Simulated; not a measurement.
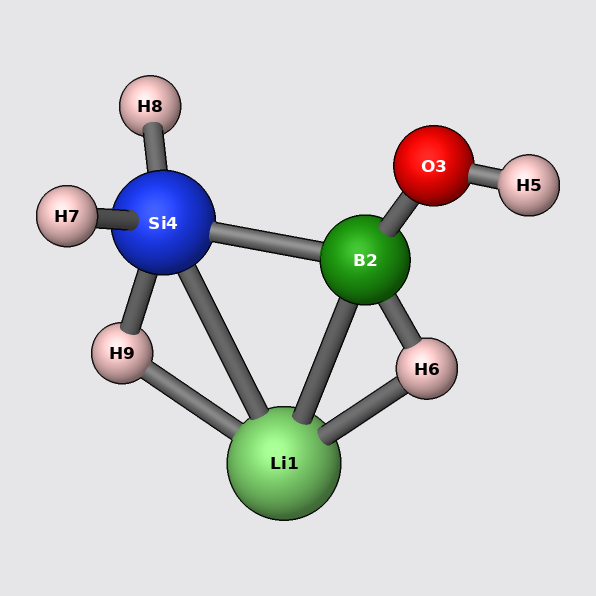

The questions are on Mulliken charges. State: charge +1, singlet. The geometry was computed by an optimisation with PBE0-D4/def2-TZVP. No frequency run is at hand to confirm it as a minimum. Method: RKS PBE0-D4/def2-TZVP.

Which atom carries the highest charge (most positive or least negative)?

Answer. Li1 (0.80 e).

And the lowest?

Answer. O3 (−0.24 e).

Give the Mulliken charges atom by atom.

| atom | value (e) |
| --- | --- |
| Li1 | 0.80 |
| B2 | 0.11 |
| O3 | −0.24 |
| Si4 | 0.01 |
| H5 | 0.36 |
| H6 | −0.09 |
| H7 | 0.07 |
| H8 | 0.07 |
| H9 | −0.09 |

Mulliken values depend strongly on the basis set and can even reverse the polarity of a bond.

The PBE0-D4/def2-TZVP run behind this (9 atoms in its input) needed 2.4 min of wall time on 2 threads of Arm Neoverse V1. The host was shared, and the program was a development build.
